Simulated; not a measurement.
# Layer-resolved density of states of Rb/Pd(111)

The density of states of Rb/Pd(111), projected onto the atoms of each layer (PBE, 6 × 6 k-points in the plane). Symbols along the top name the layers, the dashed line is the Fermi level. The brightest or darkest 1 % of values share one colour.

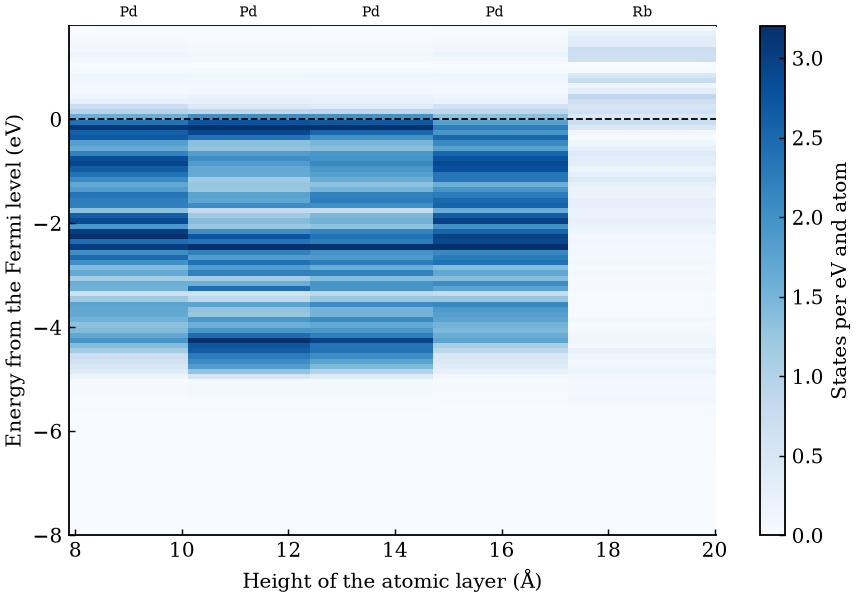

The filled Rb states in this window gather around −0.9 eV: 44 % of them lie within 0.75 eV of it. Within 1 eV of the Fermi level the Pd layer at 9.0 Å has the most states, 1.45 per eV and atom, and the Rb layer at 18.6 Å (one atom a cell, where full layers have four) the fewest, 0.40. There is one Rb atom to 26.2 Å² of surface. Rb sits on the upper face alone, at bridge sites; whether it would rather sit elsewhere isn't told here. The lower face is bare. Only some of the empty bands were computed, so the map stops below the last of them and may lack states near its top.

Run time: 15 min on 4 threads of Arm Neoverse N1, shared host (relaxation of atoms and DOS, PBE, RbPd16, 17 atoms, k-mesh 6×6×1, cutoff 420 eV).
